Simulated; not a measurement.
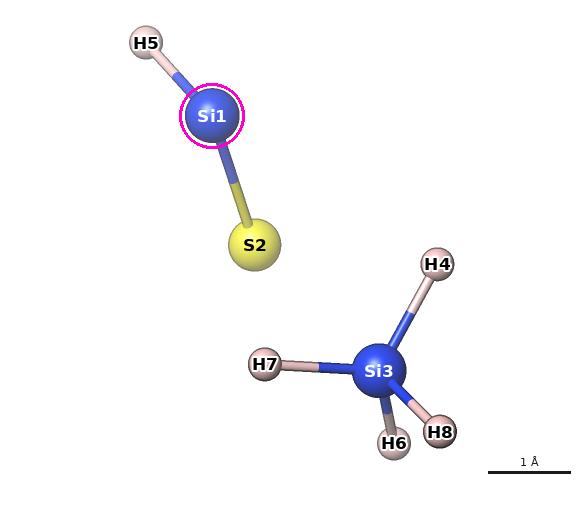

Orthographic view. Atoms fade into the background with distance from the viewer. State: charge −1, singlet. Computed geometry: PBE-D4/def2-SVPD optimisation. No frequency run is at hand to confirm it as a minimum.

Which atoms are bonded to the circled atom?

The circled atom is Si1; it is bonded to S2, H5.

Which atom is nearest the viewer?

H8, 1.7 Å in front of the mean position.

Which two atoms are farthest apart in space?

H5 and H8, 6.77 Å.

Of Si1 and H5, which is nearer the viewer?

Si1; the bond to H5 points away from the viewer, so it looks shorter than its 1.58 Å.

Cost: the calculation behind this (8 atoms in its input) took 21 s of wall time on 2 threads of Intel Xeon 6975P-C. The host was shared with other jobs. The program was a development build.
